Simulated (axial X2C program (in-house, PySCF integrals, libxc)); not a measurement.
**BhGe: relativistic diatomic calculation**

BhGe, single determinant with Ω = 3/2. The distance is the PBE0 minimum at charge 0. Computed at this level: expectation values, HF and Kohn-Sham, two-component X2C with atomic mean-field Coulomb and Gaunt terms, Bh dyall-cv3z, Ge dyall-cv3z (cores contracted) (axial X2C program (in-house, PySCF integrals, libxc)).

Key numbers:

- outcome: converged; the levels of theory disagree widely
- hardware: 1 thread of Intel Xeon (Granite Rapids), 192 GiB of memory available, shared host
- wall time: 20 s
- peak memory: 0.84 GiB

Input file:
```
{"zs": [107, 32], "q": 0, "bas": ["dyall-cv3z", "dyall-cv3z"], "r0": 2.62, "levels": ["PBE0", "HF", "PBE", "TPSSh", "B3LYP"], "nst": 2}
```

The line is the task of a batch: nuclear charges, charge, bases, the levels to run, a first guess of the distance and further settings. This report covers the levels named above. The log is that of the reference distance, started from orbitals converged before.

The run was one of a batch that the task file lists, launched with:
```bash
python <driver script> task.json out
```

The program's output:
```
two-component X2C + atomic mean field  PBE0
basis functions 329  fitting functions 1556  grid points 5801
iter        total energy     max residual
   1     -43809.265975026     3.13e-05
   2     -43809.265975036     2.25e-05
   3     -43809.265975050     1.01e-05
   4     -43809.265975054     1.07e-05
   5     -43809.265975056     4.17e-06
converged
one-electron -60640.80704969  Coulomb 16846.34812591  exact exchange -180.25703726  xc functional -555.39482006  nuclear repulsion 774.31742316  atomic mean-field constant -53.47261712
```

Expectation values by level of theory:

```csv
quantity,PBE0,HF,PBE,TPSSh,B3LYP
effective field for an electron dipole moment (GV/cm),−167,−856,−88.2,−139,−70.4
field gradient at the first nucleus (a.u.),−1.05,−6.51,−2.11,−1.89,−0.574
field gradient at the second nucleus (a.u.),−1.07,−0.783,−0.999,−1.08,−1.01
"A∥/gI, first nucleus (MHz)",5960,13200,4630,5760,4220
"A∥/gI, second nucleus (MHz)",137,129,126,120,124
```

Each column comes from one determinant with 3 or more unpaired spinors, which can mix states, in a basis with contracted cores. The levels disagree widely: the effective field runs from −856 to −70.4 GV/cm, A∥/gI at the first nucleus runs from 4220 to 13200 MHz and the field gradient at the first nucleus runs from −6.51 to −0.574 a.u. They may not all have settled in the same state, and these values aren't reliable properties of the molecule.

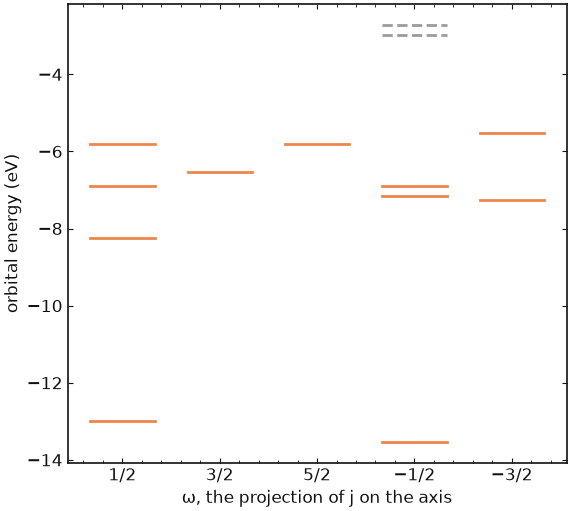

**Figure 1.** Orbital energies (PBE0) near the frontier at 2.34 Å, filled (solid) and empty (dashed). The highest filled spinor (−3/2; 46 % Ge p, 44 % Bh d) lies at −5.52 eV, the lowest empty one (−1/2; 31 % Bh d, 27 % Bh s) at −2.97 eV.
